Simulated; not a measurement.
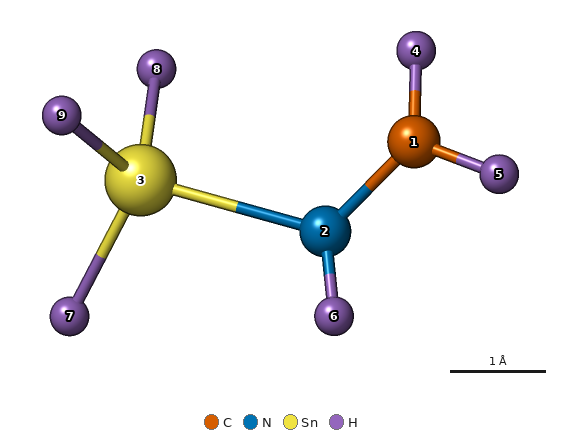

**Figure 1.** The structure (ball-and-stick view, seen at a tilt; atoms are numbered from 1 in the order of the input). Sticks mark near contacts. Bond lengths as drawn: C–H 1.09 Å, C–N 1.39 Å, H–N 1.02 Å, H–Sn 1.71 to 1.72 Å and N–Sn 2.07 Å.

**Single-point calculation of CH$_{6}$NSn**

CH$_{6}$NSn, multiplicity 2, computed with HF/def2-SVP, UHF, core potentials def2-SVP.

The geometry was optimised with r2SCAN/def2-SVP.

Input file
```yaml
basis:
  gaussian: {orbitals: def2-SVP}
crystal:
  periodic: [false, false, false]
  atoms:
    - {symbol: C, position_ang: [-0.710134, 0.901696, -0.780693]}
    - {symbol: "N", position_ang: [-0.142389, -0.340401, -0.525686]}
    - {symbol: Sn, position_ang: [0.965028, -0.682298, 1.187982]}
    - {symbol: H, position_ang: [-1.191802, 1.424532, 0.050736]}
    - {symbol: H, position_ang: [-1.009670, 1.140732, -1.804089]}
    - {symbol: H, position_ang: [0.214721, -0.799488, -1.361385]}
    - {symbol: H, position_ang: [1.363186, -2.345897, 1.144478]}
    - {symbol: H, position_ang: [-0.107381, -0.302510, 2.464504]}
    - {symbol: H, position_ang: [2.365941, 0.314935, 1.279754]}
magnetization: {spin_polarized: true, initial_magnetization: 1}
hamiltonian: {xc: hf}
```

Launch command:
```bash
dft run in.yaml --threads 1 --pin off --max-ram 3480MiB --events-out events.jsonl --progress --plain --runs-dir runs
```

The program's output
```
Functional definition: HF
  name "HF"
  exchange = exact_x
  correlation = 0
941 factors; integrals over basis functions are off by at most 1.2e-3 eV
mean field evaluation 1: about -8406.2506 eV, gradient 1.9e1 eV
mean field evaluation 2: about -8406.2609 eV, gradient 1.9e1 eV
mean field evaluation 4: about -8408.3461 eV, gradient 2.7e0 eV
mean field evaluation 8: about -8408.4247 eV, gradient 2.2e-1 eV
mean field -8408.42614341 eV, -309.0039613346 hartree, gradient 1.7e-5 eV, S^2 0.761999; 0 other end points of the search recorded, 0 dependent functions left out
reference -8408.42614341 eV, -309.0039613346 hartree; 21, 20 occupied and 63, 64 virtual orbitals, 941 factors
Total energy: -8408.42614341 eV, -309.0039613346 hartree
```

Key numbers

```json
{"quantity": "outcome", "value": "converged"}
{"quantity": "total energy", "value": "−309.003961 hartree"}
{"quantity": "basis functions", "value": "84"}
{"quantity": "⟨S²⟩", "value": "0.762"}
{"quantity": "SCF solution under orbital rotations", "value": "stable"}
{"quantity": "hardware", "value": "1 thread of Arm Neoverse V1, 24 GiB of memory available, shared host"}
{"quantity": "wall time", "value": "1.6 s"}
{"quantity": "peak memory", "value": "0.17 GiB"}
```
